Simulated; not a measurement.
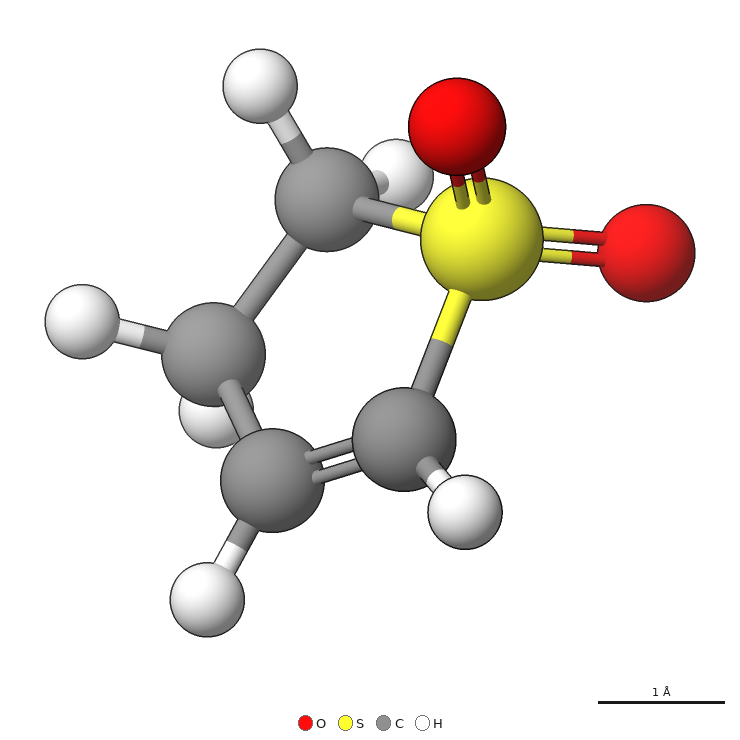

Starting geometry of the run.

Input:

```yaml
crystal:
  periodic: [false, false, false]
  atoms:
    - {symbol: O, position_ang: [-0.943646, 0.074831, -2.305880]}
    - {symbol: S, position_ang: [0.099861, -0.316864, -1.398586]}
    - {symbol: O, position_ang: [1.301973, -0.901834, -1.926057]}
    - {symbol: C, position_ang: [-0.557132, -1.333789, -0.130271]}
    - {symbol: C, position_ang: [-0.505168, -0.749665, 1.054550]}
    - {symbol: C, position_ang: [0.082122, 0.628596, 1.118423]}
    - {symbol: C, position_ang: [0.505089, 1.046330, -0.289302]}
    - {symbol: H, position_ang: [-0.939709, -2.313072, -0.381345]}
    - {symbol: H, position_ang: [-0.865547, -1.224316, 1.960750]}
    - {symbol: H, position_ang: [0.932882, 0.635851, 1.805668]}
    - {symbol: H, position_ang: [-0.652940, 1.323997, 1.533493]}
    - {symbol: H, position_ang: [1.576701, 1.213248, -0.382911]}
    - {symbol: H, position_ang: [-0.034485, 1.916677, -0.658524]}
basis:
  gaussian: {orbitals: def2-SVP}
hamiltonian: {xc: {name: r2SCAN}, dispersion: d4}
md: {timestep: 0.5 fs, n_steps: 50, ensemble: nve, temperature: 500, initial_velocities: maxwell_boltzmann, seed: 770}
```

It was started with:

```sh
dft run in.yaml --threads 2 --pin off --events-out ev --progress --plain --max-ram 31744MiB --backend cpu
```

Output (its end):

```
mean field -19157.47203011 eV, -704.0241117055 hartree, gradient 2.0e-5 eV, S^2 0.000000; 1 other end points of the search recorded, 0 dependent functions left out
the calculation of the forces begins
reference -19157.47203882 eV, -704.0241120258 hartree; 31, 31 occupied and 101, 101 virtual orbitals, 1471 factors
md step    50: t =    25.00 fs  T =   285.5 K  F+E_penalty+E_count = -19157.56387833 eV  E_kin = 0.405962 eV  conserved = -19157.15791668 eV  (33 SCF iters)
Total energy: -19157.56388704 eV, -704.0274873856 hartree
Atom 0 at    -0.997823     0.209447    -2.269143 Å, force     1.301911    -0.847446     0.020446 eV/Å
Atom 1 at     0.122206    -0.316004    -1.432355 Å, force    -0.428861    -0.208976     0.243751 eV/Å
Atom 2 at     1.320793    -1.071521    -1.891285 Å, force    -0.825271     1.084704    -0.401878 eV/Å
Atom 3 at    -0.544504    -1.368640    -0.146968 Å, force     0.891746     0.747099     1.023787 eV/Å
Atom 4 at    -0.408032    -0.795456     1.072572 Å, force    -0.697075     0.024038    -1.494037 eV/Å
Atom 5 at     0.009638     0.662314     1.109114 Å, force    -1.651004     0.092143    -0.306281 eV/Å
Atom 6 at     0.477640     1.123254    -0.287853 Å, force     0.255960    -0.124237     0.396539 eV/Å
Atom 7 at    -0.723076    -2.419657    -0.380009 Å, force    -0.323721     0.045966    -0.091924 eV/Å
Atom 8 at    -0.798369    -1.298759     1.950953 Å, force     0.237995    -0.117805     0.512726 eV/Å
Atom 9 at     0.791483     0.826104     1.817127 Å, force     0.865352     0.067527     0.958116 eV/Å
Atom 10 at    -0.897037     1.239226     1.510249 Å, force     1.007844    -0.365470    -0.589189 eV/Å
Atom 11 at     1.540710     1.481881    -0.285631 Å, force    -0.595203    -0.577066    -0.227628 eV/Å
Atom 12 at    -0.163483     1.895414    -0.718629 Å, force    -0.039673     0.179524    -0.044428 eV/Å
Dipole moment:    -0.047104     0.223859     0.990094 e Å
```

The calculation finished and met its thresholds.

The run behind this (13 atoms in its input) took 3.2 min on 2 threads of AMD EPYC 7R13. The host was shared, so the time is rough. The program was a development build.
